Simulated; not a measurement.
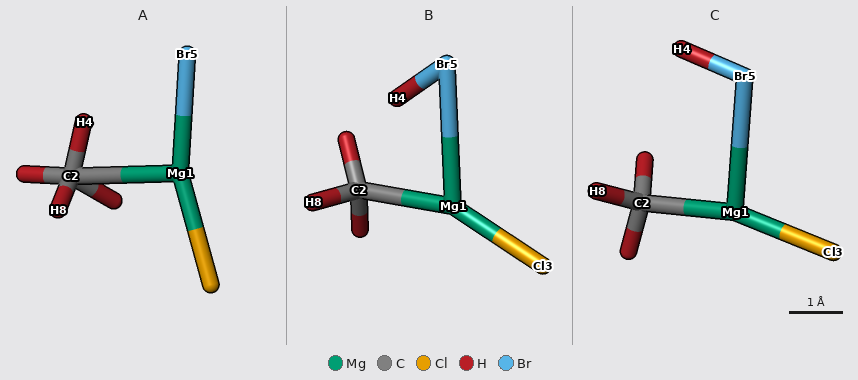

Three geometries of CH4BrClMg: a saddle point and the two minima that it joins, in shuffled order. The picture is a stick view, seen at a tilt. Sticks join atoms that are closer than about 1.2 times the sum of their covalent radii (a little more with hydrogen).

Stationary points at PBE0-D4/def2-TZVP, single-point energies with CCSD(T)/CBS, PBE-QIDH, wB97X-V, wB97M-V, PBE0-D4, B3LYP-D4 (def2-TZVPP where no basis is named). The energies are electronic, without zero-point or thermal terms, and both ends are the minima reached downhill from the saddle, with any fragments still in contact. CCSD(T)/CBS stands for a frozen-core estimate: MP2 correlation extrapolated from def2-TZVPP and def2-QZVPP, CCSD(T) minus MP2 from the smaller set.

**Which frame is the transition state, what reaction does it lead through, and what barrier is to be expected?**

Frame B is the saddle point. Counted by bonded pieces, C holds CH₃ClMg + HBr and A holds CH₄ + MgBrCl. From C over the saddle to A, bonds form: Br–Mg (2.85 → 2.81 → 2.34 Å), C–H (3.47 → 2.10 → 1.10 Å). Bonds break: C–Mg (2.08 → 2.10 → 2.56 Å), Br–H (1.43 → 1.47 → 2.99 Å). The saddle has one imaginary mode, 214i cm⁻¹. With CCSD(T)/CBS the barrier is 12.3 kJ/mol from C and 222.4 kJ/mol from A, and A lies 210.1 kJ/mol below C. By Pauling bond orders of the changing bonds the saddle lies closer to C, the higher end, as Hammond's postulate suggests.

```
      level  barrier from C (kJ/mol)  barrier from A (kJ/mol)  A less C (kJ/mol)
CCSD(T)/CBS                     12.3                    222.4             −210.1
   PBE-QIDH                     11.0                    227.4             −216.4
    wB97X-V                     15.4                    227.4             −212.0
    wB97M-V                     15.0                    223.1             −208.2
    PBE0-D4                      8.2                    218.7             −210.5
   B3LYP-D4                     12.7                    220.9             −208.2
```

Against CCSD(T)/CBS, B3LYP-D4 comes closest on the barrier from C (+0.4 kJ/mol) and PBE0-D4 misses most (−4.1 kJ/mol).

Run times: 18 of the runs behind this (inputs of 8 atoms) took 2.1 to 97 s of wall time each (median 5.4 s), on 4 threads of Arm Neoverse V2. Among them: B3LYP-D4/def2-TZVPP (3 runs), 2.1 to 2.3 s each; PBE0-D4/def2-TZVPP (3 runs), 2.4 to 2.6 s each; wB97X-V/def2-TZVPP (3 runs), 6.5 s each; wB97M-V/def2-TZVPP (3 runs), 7.5 s each; PBE0-D4/def2-TZVP vibrational analysis (3 runs), 93 to 97 s each. Launch command: `dft run in.yaml --threads 4 --pin off --events-out ev --progress --plain --max-ram 9574MiB`. The times give a sense of scale, and aren't a controlled comparison. The hosts were shared, so the times are rough. The program was a development build.
